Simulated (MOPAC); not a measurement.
Geometry relaxation, with input and output: CH$_{3}$ClOSi (charge +1) (part 1 of 2)

CH$_{3}$ClOSi, charge +1, multiplicity 2, computed with MNDOD, unrestricted (MOPAC 23.2.5).

The geometry was optimised with MNDOD.

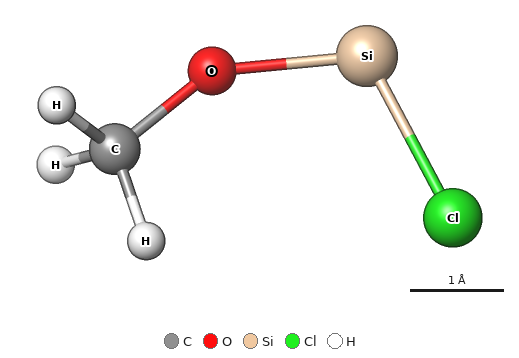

Figure 1. The structure as given in the input (ball-and-stick view, seen at a tilt). Bond lengths as drawn: Cl–Si 2.10 Å, C–H 1.12 Å, C–O 1.39 Å and O–Si 1.69 Å.

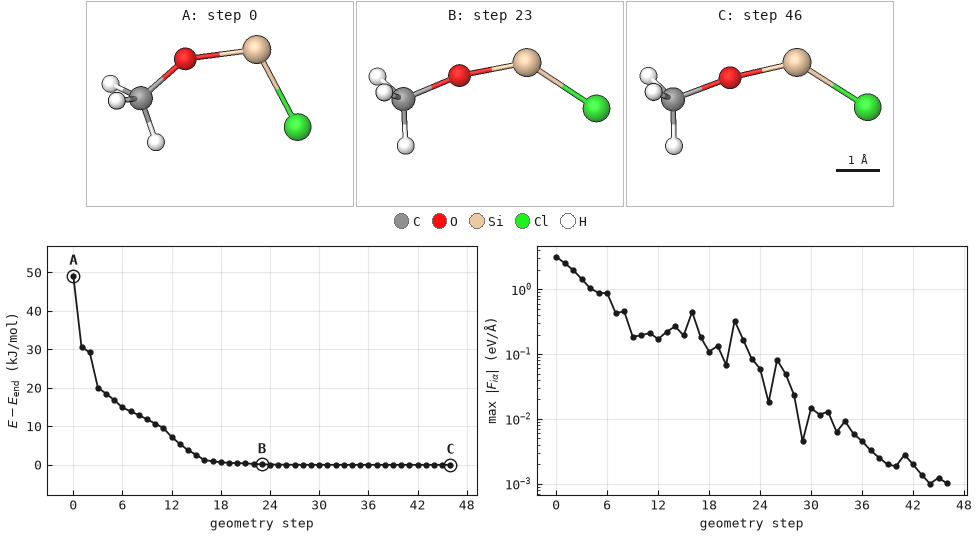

Figure 2. Frames of the relaxation (ball-and-stick view, seen at a tilt) above the curves, on which the letters mark them (steps are counted from 0).

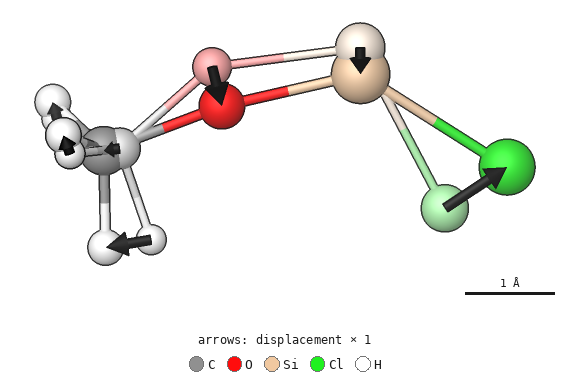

Figure 3. Start (faint) and end (solid) with the displacements as black arrows, at true length (ball-and-stick view, seen at a tilt). The two geometries are laid on each other by the best rigid fit. Over 46 geometry steps the energy falls by 49.2 kJ/mol. The largest force component goes from 3.2 to 0.001 eV/Å. Cl4 moves most after the best rigid fit: 0.84 Å. By element the largest moves are Cl 0.84 Å, H 0.52 Å, O 0.46 Å, Si 0.30 Å, C 0.18 Å. Among the contacts that change: Si3–Cl4 2.099 → 1.995 Å, O2–Si3 1.686 → 1.605 Å, C1–O2 1.393 → 1.424 Å. Among the angles that change: C1–O2–Si3 145.1° → 172.0°, O2–Si3–Cl4 110.5° → 134.0°, O2–C1–H5 113.0° → 109.2°. (Atoms are counted from 1 in the order of the input.)

These pictures come from the run below.

Input file (ch3closi.mop):
```
MNDOD GNORM=0.05 CYCLES=300 CHARGE=1 DISP UHF AUX(PRECISION=9) THREADS=1
job CH3ClOSi

C 0.471553 1 0.876568 1 0.283697 1
O 0.322042 1 -0.446685 1 0.691887 1
Si -0.381239 1 -1.935615 1 0.328816 1
Cl -1.494003 1 -1.808337 1 -1.446045 1
H -0.065629 1 1.102527 1 -0.671049 1
H 0.076554 1 1.560893 1 1.075444 1
H 1.556729 1 1.102611 1 0.133780 1
```

Run as:
```bash
mopac ch3closi.mop
```

Log:
```
MOPAC v23.2.5
MNDOD CALCULATION RESULTS

 *  MNDOD      - The MNDOD Hamiltonian to be used
 *  UHF        - UNRESTRICTED HARTREE-FOCK CALCULATION
 *
 *
 *
 *                 CHARGE ON SYSTEM = +1
 *
 *
 *
 *  THREADS=1  - MULTI-THREADING NOT USED
 *  CYCLES=    - DO A MAXIMUM OF 300 STEPS
 *  GNORM      - EXIT WHEN GRADIENT NORM DROPS BELOW 0.050
 *  AUX        - OUTPUT AUXILIARY INFORMATION
 *  DISP       - PRINT DISPERSION AND HYDROGEN BOND ENERGIES
MNDOD GNORM=0.05 CYCLES=300 CHARGE=1 DISP UHF AUX(PRECISION=9) THREADS=1
 job CH3ClOSi

   ATOM   CHEMICAL          X               Y               Z
  NUMBER   SYMBOL      (ANGSTROMS)     (ANGSTROMS)     (ANGSTROMS)

     1       C          0.47155300  *   0.87656800  *   0.28369700  *
     2       O          0.32204200  *  -0.44668500  *   0.69188700  *
     3      Si         -0.38123900  *  -1.93561500  *   0.32881600  *
     4      Cl         -1.49400300  *  -1.80833700  *  -1.44604500  *
     5       H         -0.06562900  *   1.10252700  *  -0.67104900  *
     6       H          0.07655400  *   1.56089300  *   1.07544400  *
     7       H          1.55672900  *   1.10261100  *   0.13378000  *

          CARTESIAN COORDINATES

    NO.       ATOM           X           Y           Z

     1         C          0.4716      0.8766      0.2837
     2         O          0.3220     -0.4467      0.6919
     3        Si         -0.3812     -1.9356      0.3288
     4        Cl         -1.4940     -1.8083     -1.4460
     5         H         -0.0656      1.1025     -0.6710
     6         H          0.0766      1.5609      1.0754
     7         H          1.5567      1.1026      0.1338

           Empirical Formula: C H3 O Si Cl  =     7 atoms

      MOLECULAR POINT GROUP   :   Cs

          UHF CALCULATION, NO. OF ALPHA ELECTRONS =   12
                           NO. OF BETA  ELECTRONS =   11

          Geometry optimization using EF

          DIAGONAL MATRIX USED AS START HESSIAN

 CYCLE:     1 TIME:   0.008 TIME LEFT:  2.00D  GRAD.:   123.033 HEAT:  130.0512
 CYCLE:     2 TIME:   0.016 TIME LEFT:  2.00D  GRAD.:    78.066 HEAT:  125.6187
 CYCLE:     3 TIME:   0.000 TIME LEFT:  2.00D  GRAD.:    89.725 HEAT:  125.2937
 CYCLE:     4 TIME:   0.008 TIME LEFT:  2.00D  GRAD.:    51.204 HEAT:  123.0994
 CYCLE:     5 TIME:   0.008 TIME LEFT:  2.00D  GRAD.:    44.550 HEAT:  122.7238
 CYCLE:     6 TIME:   0.008 TIME LEFT:  2.00D  GRAD.:    36.798 HEAT:  122.3236
 CYCLE:     7 TIME:   0.008 TIME LEFT:  2.00D  GRAD.:    27.957 HEAT:  121.8660
 CYCLE:     8 TIME:   0.008 TIME LEFT:  2.00D  GRAD.:    22.634 HEAT:  121.6205
 CYCLE:     9 TIME:   0.000 TIME LEFT:  2.00D  GRAD.:    22.026 HEAT:  121.3884
 CYCLE:    10 TIME:   0.008 TIME LEFT:  2.00D  GRAD.:    10.115 HEAT:  121.1324
 CYCLE:    11 TIME:   0.008 TIME LEFT:  2.00D  GRAD.:     9.905 HEAT:  120.8602
 CYCLE:    12 TIME:   0.000 TIME LEFT:  2.00D  GRAD.:    11.177 HEAT:  120.5894
 CYCLE:    13 TIME:   0.008 TIME LEFT:  2.00D  GRAD.:     9.258 HEAT:  120.0300
 CYCLE:    14 TIME:   0.008 TIME LEFT:  2.00D  GRAD.:    10.809 HEAT:  119.6039
 CYCLE:    15 TIME:   0.008 TIME LEFT:  2.00D  GRAD.:    15.627 HEAT:  119.2085
 CYCLE:    16 TIME:   0.000 TIME LEFT:  2.00D  GRAD.:    12.088 HEAT:  118.9274
 CYCLE:    17 TIME:   0.008 TIME LEFT:  2.00D  GRAD.:    13.907 HEAT:  118.5907
 CYCLE:    18 TIME:   0.008 TIME LEFT:  2.00D  GRAD.:     7.410 HEAT:  118.5333
 CYCLE:    19 TIME:   0.008 TIME LEFT:  2.00D  GRAD.:     5.075 HEAT:  118.4569
 CYCLE:    20 TIME:   0.000 TIME LEFT:  2.00D  GRAD.:     4.897 HEAT:  118.4289
 CYCLE:    21 TIME:   0.008 TIME LEFT:  2.00D  GRAD.:     3.013 HEAT:  118.4065
 CYCLE:    22 TIME:   0.008 TIME LEFT:  2.00D  GRAD.:    12.891 HEAT:  118.3983
 CYCLE:    23 TIME:   0.000 TIME LEFT:  2.00D  GRAD.:     7.232 HEAT:  118.3556
 CYCLE:    24 TIME:   0.008 TIME LEFT:  2.00D  GRAD.:     3.004 HEAT:  118.3368
 CYCLE:    25 TIME:   0.008 TIME LEFT:  2.00D  GRAD.:     2.325 HEAT:  118.3235
 CYCLE:    26 TIME:   0.000 TIME LEFT:  2.00D  GRAD.:     1.000 HEAT:  118.3178
 CYCLE:    27 TIME:   0.016 TIME LEFT:  2.00D  GRAD.:     3.382 HEAT:  118.3109
 CYCLE:    28 TIME:   0.008 TIME LEFT:  2.00D  GRAD.:     1.937 HEAT:  118.3075
 CYCLE:    29 TIME:   0.000 TIME LEFT:  2.00D  GRAD.:     0.918 HEAT:  118.3057
 CYCLE:    30 TIME:   0.008 TIME LEFT:  2.00D  GRAD.:     0.208 HEAT:  118.3053
 CYCLE:    31 TIME:   0.008 TIME LEFT:  2.00D  GRAD.:     0.556 HEAT:  118.3053
 CYCLE:    32 TIME:   0.000 TIME LEFT:  2.00D  GRAD.:     0.519 HEAT:  118.3052
 CYCLE:    33 TIME:   0.008 TIME LEFT:  2.00D  GRAD.:     0.503 HEAT:  118.3049
 CYCLE:    34 TIME:   0.000 TIME LEFT:  2.00D  GRAD.:     0.346 HEAT:  118.3046
 CYCLE:    35 TIME:   0.008 TIME LEFT:  2.00D  GRAD.:     0.333 HEAT:  118.3038
 CYCLE:    36 TIME:   0.008 TIME LEFT:  2.00D  GRAD.:     0.214 HEAT:  118.3036
 CYCLE:    37 TIME:   0.000 TIME LEFT:  2.00D  GRAD.:     0.204 HEAT:  118.3035
 CYCLE:    38 TIME:   0.008 TIME LEFT:  2.00D  GRAD.:     0.164 HEAT:  118.3035
 CYCLE:    39 TIME:   0.008 TIME LEFT:  2.00D  GRAD.:     0.118 HEAT:  118.3035
 CYCLE:    40 TIME:   0.000 TIME LEFT:  2.00D  GRAD.:     0.097 HEAT:  118.3035
 CYCLE:    41 TIME:   0.008 TIME LEFT:  2.00D  GRAD.:     0.084 HEAT:  118.3035
 CYCLE:    42 TIME:   0.000 TIME LEFT:  2.00D  GRAD.:     0.100 HEAT:  118.3035
 CYCLE:    43 TIME:   0.008 TIME LEFT:  2.00D  GRAD.:     0.083 HEAT:  118.3035
 CYCLE:    44 TIME:   0.000 TIME LEFT:  2.00D  GRAD.:     0.064 HEAT:  118.3035
 CYCLE:    45 TIME:   0.008 TIME LEFT:  2.00D  GRAD.:     0.058 HEAT:  118.3035
 CYCLE:    46 TIME:   0.008 TIME LEFT:  2.00D  GRAD.:     0.053 HEAT:  118.3035
 CYCLE:    47 TIME:   0.000 TIME LEFT:  2.00D  GRAD.:     0.049 HEAT:  118.3035

     GRADIENT =  0.04917 IS LESS THAN CUTOFF =  0.05000

 -------------------------------------------------------------------------------
 MNDOD GNORM=0.05 CYCLES=300 CHARGE=1 DISP UHF AUX(PRECISION=9) THREADS=1
 job CH3ClOSi

     GEOMETRY OPTIMISED USING EIGENVECTOR FOLLOWING (EF).
     SCF FIELD WAS ACHIEVED

                              MNDOD CALCULATION

          FINAL HEAT OF FORMATION =        118.30349 KCAL/MOL =     494.98180 KJ/MOL

          TOTAL ENERGY            =     -19297.36298 KCAL/MOL = ELECTRONIC ENERGY + CORE-CORE REPULSION
          ENERGY OF ATOMS         =      19415.66647 KCAL/MOL
                              SUM =        118.30349 KCAL/MOL
          DISPERSION ENERGY       =          0.00000 KCAL/MOL
                              SUM =        118.30349 KCAL/MOL = FINAL HEAT OF FORMATION

          TOTAL ENERGY            =       -836.79645 EV
          ELECTRONIC ENERGY       =      -2099.85539 EV
          CORE-CORE REPULSION     =       1263.05894 EV
          COSMO AREA              =        124.40 SQUARE ANGSTROMS
          COSMO VOLUME            =        111.26 CUBIC ANGSTROMS

          GRADIENT NORM           =          0.04917          =       0.01858 PER ATOM
          IONIZATION POTENTIAL    =         15.687677 EV
          ALPHA SOMO LUMO (EV)    =        -15.688 -6.142
          BETA  SOMO LUMO (EV)    =        -17.316 -7.496
          NO. OF ALPHA ELECTRONS  =         12
          NO. OF BETA  ELECTRONS  =         11
          MOLECULAR WEIGHT        =         94.5726         POINT GROUP:  Cs

          MOLECULAR DIMENSIONS (Angstroms)

            Atom       Atom       Distance
            H     6   Cl     4     5.21191
           Si     3    H     5     2.34992
           Cl     4    H     7     1.75680

          SCF CALCULATIONS        =         51

          WALL-CLOCK TIME         =      0.281 SECONDS
          COMPUTATION TIME        =      0.280 SECONDS

   ATOM   CHEMICAL          X               Y               Z
  NUMBER   SYMBOL      (ANGSTROMS)     (ANGSTROMS)     (ANGSTROMS)

     1       C          0.71145933  *   1.05811175  *   0.56250792  *
     2       O          0.19493342  *  -0.26197916  *   0.42430385  *
     3      Si         -0.48154494  *  -1.67536733  *   0.07912378  *
     4      Cl         -1.62073134  *  -2.33685434  *  -1.41895473  *
     5       H          0.34393617  *   1.68560902  *  -0.28232401  *
     6       H          0.35841983  *   1.47431987  *   1.53433588  *
     7       H          1.82465021  *   1.00426682  *   0.54719322  *

                             CARTESIAN COORDINATES

   1    C        0.711459332     1.058111749     0.562507923
   2    O        0.194933417    -0.261979160     0.424303846
   3   Si       -0.481544945    -1.675367327     0.079123778
   4   Cl       -1.620731335    -2.336854336    -1.418954732
   5    H        0.343936166     1.685609019    -0.282324006
   6    H        0.358419826     1.474319865     1.534335884
   7    H        1.824650214     1.004266822     0.547193216

           Empirical Formula: C H3 O Si Cl  =     7 atoms

      MOLECULAR POINT GROUP   :   Cs

          ALPHA EIGENVALUES
 -48.05146 -33.70976 -26.27729 -24.14349 -21.61800 -21.45425 -20.33861 -18.18869
 -18.16250 -17.48175 -17.38804 -15.68768  -6.14178  -4.76929  -3.56941  -0.48622
  -0.44042   0.46563   0.62518   6.19035   6.20826   7.75736   7.82820   9.23201
  13.98071  14.21485  14.26455  14.86997  14.87056

           BETA EIGENVALUES
 -47.95546 -33.53898 -25.75395 -23.89396 -21.50681 -21.43484 -19.56785 -18.08998
 -18.04939 -17.47716 -17.31592  -7.49557  -5.46579  -4.21012  -2.87769  -0.45844
  -0.42681   0.49172   0.89422   6.83004   6.87489   8.11582   8.25969   9.61097
  14.33542  14.44456  14.51214  14.91141  14.91565

              NET ATOMIC CHARGES AND DIPOLE CONTRIBUTIONS

  ATOM NO.   TYPE          CHARGE      No. of ELECS.   s-Pop       p-Pop       d-Pop
    1          C           0.310434        3.6896     1.23221     2.45736
    2          O          -0.470478        6.4705     1.70391     4.76656
    3         Si           1.001682        2.9983     1.22445     1.38160     0.39227
    4         Cl           0.049489        6.9505     1.95101     4.97871     0.02079
    5          H           0.028837        0.9712     0.97116
    6          H           0.040182        0.9598     0.95982
    7          H           0.039854        0.9601     0.96015
 DIPOLE           X         Y         Z       TOTAL
 POINT-CHG.     1.268     0.216     1.947     2.333
 HYBRID         0.031     0.072     0.011     0.079
 SUM            1.299     0.288     1.958     2.367

          ATOMIC ORBITAL ELECTRON POPULATIONS

     Atom    s        px        py        pz      x^2-y^2     xz        z^2       yz        xy
    1  C   1.23221   0.89648   0.62271   0.93817
    2  O   1.70391   1.67051   1.33631   1.75975
    3 Si   1.22445   0.39192   0.49803   0.49164   0.09140   0.04538   0.07732   0.09726   0.08090
    4 Cl   1.95101   1.64759   1.78152   1.54960   0.00228   0.00714   0.00457   0.00398   0.00282
    5  H   0.97116
    6  H   0.95982
    7  H   0.96015

                    (SZ)    =    0.500000
                    (S**2)  =    0.752361

          ATOMIC ORBITAL SPIN POPULATIONS

    Atom   Total    s     px     py     pz   x^2-y^2  xz     z^2    yz     xy
         Atomic
    1  C  0.0351  0.002  0.004  0.027  0.001
    2  O  0.0282  0.012 -0.008  0.025 -0.001
    3 Si  0.7826  0.522  0.017  0.104  0.123  0.001  0.003  0.000  0.007  0.005
    4 Cl  0.1573  0.000  0.043 -0.004  0.117  0.000  0.000  0.000  0.000  0.000
    5  H  0.0020  0.002
    6  H -0.0027 -0.003
    7  H -0.0026 -0.003

 *                    *
 * JOB ENDED NORMALLY *
 *                    *

 TOTAL JOB TIME:             0.28 SECONDS

 == MOPAC DONE ==
```

Trajectory as extended XYZ (Å, eV, eV/Å), 47 frames, from step=0 to step=46:
```
7
Properties=species:S:1:pos:R:3:forces:R:3 step=0 energy=5.63955
C     0.4716    0.8766    0.2837    0.2365   1.5328  -0.3753
O     0.3220   -0.4467    0.6919   -0.7098  -3.1663   0.4348
Si   -0.3812   -1.9356    0.3288   -0.3629   2.7023  -1.8649
Cl   -1.4940   -1.8083   -1.4460    0.8884  -0.7160   1.7138
H    -0.0656    1.1025   -0.6710   -0.0370  -0.1203   0.0010
H     0.0766    1.5609    1.0754   -0.0323  -0.1085   0.0604
H     1.5567    1.1026    0.1338    0.0171  -0.1240   0.0301
7
Properties=species:S:1:pos:R:3:forces:R:3 step=1 energy=5.44734
C     0.4757    0.9007    0.2772   -0.0705  -1.2898   0.5913
O     0.3100   -0.5065    0.7059    0.8229   2.5339   0.0258
Si   -0.3919   -1.8890    0.2871   -0.7448  -0.1661  -1.0618
Cl   -1.4790   -1.8220   -1.4152    0.0200  -0.5954   0.3143
H    -0.0648    1.0995   -0.6714   -0.1145  -0.1675  -0.1041
H     0.0761    1.5585    1.0766   -0.0856  -0.1229   0.1911
H     1.5575    1.0986    0.1369    0.1725  -0.1922   0.0435
7
Properties=species:S:1:pos:R:3:forces:R:3 step=2 energy=5.43325
C     0.4833    0.8727    0.2968   -0.4071   0.6886  -0.6243
O     0.3174   -0.4702    0.7232   -0.1357  -0.7894   0.0288
Si   -0.4155   -1.8674    0.2242    1.4735   1.0875   1.7851
Cl   -1.4688   -1.8454   -1.3825   -1.4398  -0.4909  -1.9731
H    -0.0629    1.0915   -0.6811    0.3384  -0.2807   0.6868
H     0.0765    1.5545    1.0819    0.0104  -0.0962   0.0443
H     1.5630    1.0872    0.1427    0.1604  -0.1190   0.0523
7
Properties=species:S:1:pos:R:3:forces:R:3 step=3 energy=5.33809
C     0.4826    0.8657    0.2930    0.3340   1.4437   0.8760
O     0.3298   -0.4632    0.7274    0.0597  -0.8366   0.3858
Si   -0.3984   -1.8436    0.2526   -0.2200   0.1152  -0.3805
Cl   -1.4934   -1.8630   -1.4192   -0.1164  -0.4251   0.0176
H    -0.0603    1.0815   -0.6378   -0.3373   0.0258  -0.6132
H     0.0784    1.5471    1.1022    0.2153  -0.2780  -0.3050
H     1.5674    1.0792    0.1439    0.0647  -0.0449   0.0193
7
Properties=species:S:1:pos:R:3:forces:R:3 step=4 energy=5.32181
C     0.4907    0.8930    0.3133   -0.0560  -0.5478  -1.0326
O     0.3366   -0.4705    0.7329    0.1689   0.3044   0.1289
Si   -0.3974   -1.8396    0.2542   -0.4535   0.0656  -0.7148
Cl   -1.5045   -1.8756   -1.4302    0.1271  -0.3882   0.3782
H    -0.0630    1.0797   -0.6577    0.2305  -0.0789   0.4510
H     0.0835    1.5403    1.0894   -0.2471   0.5541   0.7033
H     1.5707    1.0757    0.1406    0.2303   0.0906   0.0860
7
Properties=species:S:1:pos:R:3:forces:R:3 step=5 energy=5.30445
C     0.4958    0.9011    0.2977   -0.3776  -0.7243   0.8788
O     0.3420   -0.4697    0.7565   -0.0944   0.3866  -0.5091
Si   -0.4044   -1.8349    0.2342    0.1483   0.5626   0.0061
Cl   -1.5061   -1.8860   -1.4263   -0.1391  -0.3426  -0.0635
H    -0.0616    1.0775   -0.6496   -0.0135   0.0024  -0.0270
H     0.0835    1.5486    1.1159    0.1714  -0.0230  -0.2573
H     1.5760    1.0756    0.1482    0.3049   0.1382  -0.0280
7
Properties=species:S:1:pos:R:3:forces:R:3 step=6 energy=5.28461
C     0.4960    0.8806    0.3169    0.0954   0.8704   0.1441
O     0.3445   -0.4651    0.7433    0.1237  -0.0265   0.2438
Si   -0.4079   -1.8079    0.2245   -0.1056  -0.3207  -0.0254
Cl   -1.5073   -1.9021   -1.4235   -0.2753  -0.3004  -0.2747
H    -0.0577    1.0742   -0.6378    0.0521   0.0144   0.0986
H     0.0857    1.5555    1.1225    0.2392  -0.2577  -0.2932
H     1.5852    1.0773    0.1508   -0.1295   0.0204   0.1068
7
Properties=species:S:1:pos:R:3:forces:R:3 step=7 energy=5.27396
C     0.5020    0.8925    0.3244    0.4130  -0.0190   0.0245
O     0.3525   -0.4583    0.7516   -0.1288  -0.3677   0.0165
Si   -0.4105   -1.8026    0.2175    0.0610   0.0577   0.0665
Cl   -1.5164   -1.9170   -1.4302   -0.1706  -0.2554  -0.1411
H    -0.0538    1.0719   -0.6149   -0.1604   0.1508  -0.4280
H     0.0926    1.5510    1.1085   -0.0422   0.3184   0.4022
H     1.5893    1.0768    0.1595    0.0279   0.1151   0.0595
7
Properties=species:S:1:pos:R:3:forces:R:3 step=8 energy=5.26390
C     0.5142    0.9067    0.3327   -0.4560  -0.3382  -0.1616
O     0.3594   -0.4571    0.7585   -0.1369   0.0504  -0.2009
Si   -0.4106   -1.7938    0.2153   -0.1388   0.0554  -0.2404
Cl   -1.5297   -1.9365   -1.4416    0.0994  -0.1794   0.2406
H    -0.0537    1.0756   -0.6273    0.2477   0.0960   0.3135
H     0.0983    1.5580    1.1324    0.0822   0.1185   0.0465
H     1.5934    1.0813    0.1713    0.3023   0.1973   0.0022
7
Properties=species:S:1:pos:R:3:forces:R:3 step=9 energy=5.25280
C     0.5156    0.9058    0.3371   -0.1191  -0.1041   0.0200
O     0.3603   -0.4577    0.7544   -0.0774   0.1371  -0.1148
Si   -0.4155   -1.7860    0.2079   -0.0632  -0.0818  -0.0693
Cl   -1.5298   -1.9454   -1.4389   -0.0390  -0.1858   0.0347
H    -0.0485    1.0802   -0.6161    0.1393   0.1311   0.1034
H     0.1030    1.5640    1.1380    0.1116  -0.0089  -0.0115
H     1.6015    1.0881    0.1782    0.0478   0.1124   0.0375
7
Properties=species:S:1:pos:R:3:forces:R:3 step=10 energy=5.24099
C     0.5264    0.9113    0.3517    0.0439   0.1562   0.0775
O     0.3649   -0.4527    0.7463   -0.0886   0.0271  -0.0294
Si   -0.4243   -1.7701    0.1951    0.0131  -0.1689   0.0667
Cl   -1.5381   -1.9727   -1.4407   -0.0961  -0.1480  -0.0657
H    -0.0362    1.0957   -0.5946    0.0786   0.1938  -0.0846
H     0.1170    1.5730    1.1533    0.0971  -0.0967   0.0084
H     1.6152    1.1028    0.2021   -0.0480   0.0365   0.0271
7
Properties=species:S:1:pos:R:3:forces:R:3 step=11 energy=5.22925
C     0.5383    0.9224    0.3664    0.1394   0.1713   0.0494
O     0.3674   -0.4480    0.7339   -0.0898   0.0746  -0.0222
Si   -0.4332   -1.7597    0.1865    0.0516  -0.1549   0.0942
Cl   -1.5468   -2.0000   -1.4439   -0.0887  -0.1160  -0.0634
H    -0.0200    1.1221   -0.5782    0.0742   0.2125  -0.1148
H     0.1340    1.5789    1.1742    0.0505  -0.1395   0.0382
H     1.6303    1.1199    0.2277   -0.1372  -0.0479   0.0187
7
Properties=species:S:1:pos:R:3:forces:R:3 step=12 energy=5.20500
C     0.5640    0.9474    0.3939    0.0019   0.1331  -0.0513
O     0.3649   -0.4354    0.7001   -0.0875   0.1027  -0.0433
Si   -0.4495   -1.7478    0.1759    0.0944  -0.0061   0.0430
Cl   -1.5624   -2.0508   -1.4495   -0.0226  -0.0694   0.0270
H     0.0191    1.1938   -0.5499    0.1041   0.1700  -0.0220
H     0.1695    1.5796    1.2240   -0.0444  -0.1618   0.0676
H     1.6555    1.1497    0.2791   -0.0458  -0.1685  -0.0210
```
